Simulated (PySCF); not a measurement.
## Run report: C$_{5}$H$_{8}$AlBr, excited-state calculation

System: C$_{5}$H$_{8}$AlBr.
Method: TDDFT wB97X-D/def2-SVPD, vertical, gas phase, core orbitals frozen in the response (PySCF 2.14.0).

The geometry comes from this level: GFN2-xTB. It belongs to a series of runs on one base structure; here: H on Al replaced by iPr.

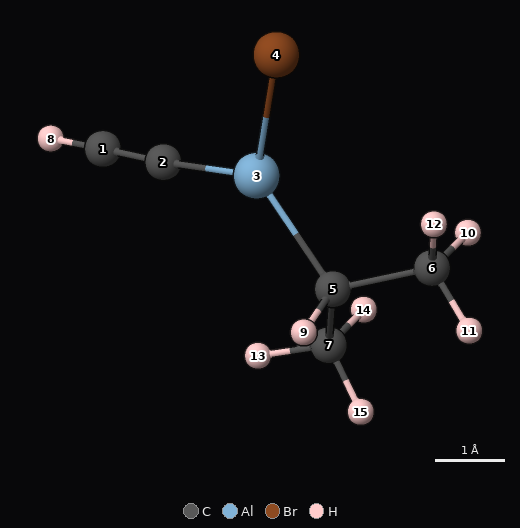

The structure (ball-and-stick view, seen at a tilt; atoms are numbered from 1 in the order of the input). Sticks mark near contacts.

The input
```
{"job": {"kind": "uv", "xc": "wB97X-D", "basis": "def2-SVPD", "nstates": 8, "ntriplets": 3}, "charge": 0, "multiplicity": 1}
C      3.691520    -0.806527    -0.568918
C      2.626628    -0.618384    -0.023389
Al     0.992877    -0.312644     0.976290
Br     1.107230    -0.681237     3.209662
C     -0.731547     0.314934     0.143823
C     -1.973180    -0.327090     0.788031
C     -0.672401     0.044146    -1.366294
H      4.609221    -0.970941    -1.063129
H     -0.838491     1.407318     0.270213
H     -1.999745    -1.399285     0.589163
H     -2.888713     0.114571     0.392644
H     -1.967841    -0.183913     1.871245
H      0.245708     0.451869    -1.792897
H     -0.685013    -1.027238    -1.567607
H     -1.520670     0.496756    -1.880749
```

The first line tells a small driver script what to run in PySCF; the rest is the geometry in Å.

Hardware: 1 CPU thread, shared host.

Command:
```bash
OMP_NUM_THREADS=1 python <driver script> task.json out
```

Output
```
coarse grid: 59360 points
cycle   1  E = -3011.3633984111  dE = -5.320e-01  |g| = 4.014e-01  |ddm| = 6.800e+00
cycle   2  E = -3011.3963319907  dE = -3.293e-02  |g| = 2.638e-01  |ddm| = 1.736e+00
cycle   3  E = -3011.4147000048  dE = -1.837e-02  |g| = 6.027e-02  |ddm| = 5.435e-01
cycle   4  E = -3011.4153604095  dE = -6.604e-04  |g| = 3.617e-02  |ddm| = 1.932e-01
cycle   5  E = -3011.4157054715  dE = -3.451e-04  |g| = 8.005e-03  |ddm| = 8.264e-02
cycle   6  E = -3011.4157226588  dE = -1.719e-05  |g| = 1.717e-03  |ddm| = 2.530e-02
cycle   7  E = -3011.4157237965  dE = -1.138e-06  |g| = 6.492e-04  |ddm| = 6.052e-03
final grid: 123984 points
cycle   8  E = -3011.4154851100  dE = -1.149e-06  |g| = 6.996e-04  |ddm| = 1.232e-02
cycle   9  E = -3011.4154851591  dE = -4.910e-08  |g| = 6.072e-04  |ddm| = 2.240e-03
cycle  10  E = -3011.4154852506  dE = -9.156e-08  |g| = 1.126e-04  |ddm| = 1.054e-03
cycle  11  E = -3011.4154852543  dE = -3.685e-09  |g| = 6.618e-05  |ddm| = 2.550e-04
cycle  12  E = -3011.4154852560  dE = -1.724e-09  |g| = 1.799e-05  |ddm| = 1.532e-04
cycle  13  E = -3011.4154852562  dE = -2.237e-10  |g| = 6.652e-06  |ddm| = 4.773e-05
```

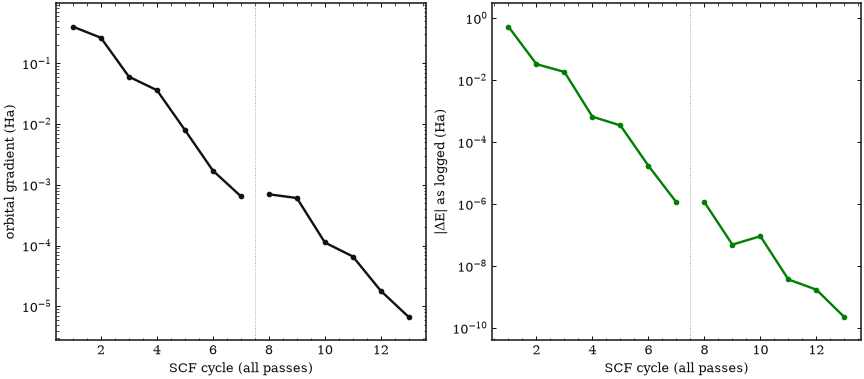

Convergence of the self-consistent field: orbital gradient and size of the energy change against the SCF cycle. The dotted line marks the change from a coarse to the final integration grid. The first 7 cycles use a coarse grid, the final grid takes over at cycle 8, and the field converges after 13 cycles in all.

```
converged SCF energy = -3011.4154852562

Static polarisability (au): isotropic 104.744, principal 79.902 111.524 122.807

Singlet excitations
state   eV       nm        f      main configurations
  1   5.0916    243.5   0.00267   H->L 0.86
  2   5.3399    232.2   0.00085   H-1->L 0.69, H->L 0.11, H-4->L 0.08
  3   5.8210    213.0   0.03174   H-2->L 0.62, H-1->L+2 0.14
  4   6.2175    199.4   0.00054   H-4->L 0.54, H-3->L 0.18, H-1->L 0.17
  5   6.3983    193.8   0.00075   H-2->L+2 0.56, H-3->L+2 0.13
  6   6.5339    189.8   0.02608   H-3->L 0.42, H->L+1 0.20, H-4->L 0.17
  7   6.6723    185.8   0.18399   H->L+1 0.65, H-3->L 0.13
  8   7.0553    175.7   0.02187   H-1->L+1 0.43, H->L+2 0.30, H-4->L+1 0.09

Triplet excitations (Tamm-Dancoff, eV): 4.7410 4.8048 5.0631
```

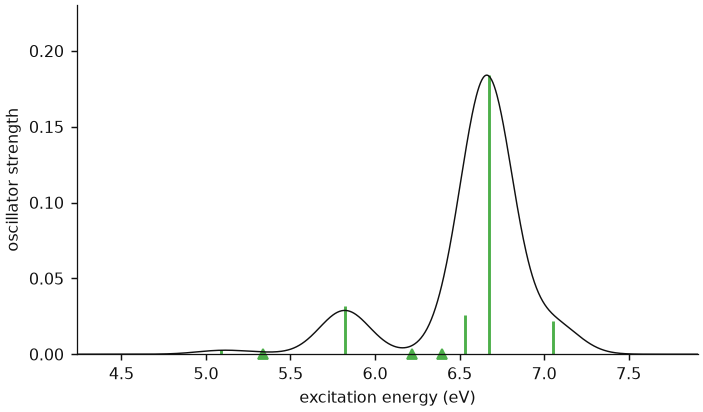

Computed excitations as sticks (degenerate states added up, dark ones marked on the axis), with a Gaussian envelope of 0.35 eV full width at half maximum, scaled to the tallest. Of the 8 states the lowest lies at 5.09 eV (f = 0.003); the strongest line is at 6.67 eV, or 186 nm (f = 0.184).

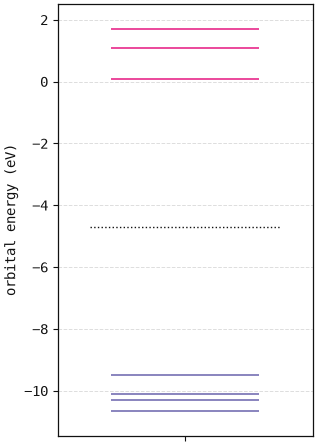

Orbital energies near the frontier; the dotted line parts filled from empty levels, and levels within 0.02 eV of each other stand side by side. Highest filled −9.50 eV, lowest empty 0.08 eV, 9.58 eV apart.

Summary

```json
{"quantity": "outcome", "value": "converged"}
{"quantity": "total energy", "value": "−3011.415485 hartree"}
{"quantity": "HOMO", "value": "−9.50 eV"}
{"quantity": "LUMO", "value": "0.08 eV"}
{"quantity": "dipole moment", "value": "1.95 D"}
{"quantity": "mean polarisability", "value": "104.74 a.u."}
{"quantity": "lowest singlet excitation", "value": "5.09 eV"}
{"quantity": "wall time", "value": "1.8 min"}
{"quantity": "peak memory", "value": "0.98 GiB"}
```

Remarks

Spin–orbit coupling is left out, which matters for the heavy atoms.

Hardware used: one thread of Arm Neoverse N1. The machine was shared with other jobs.
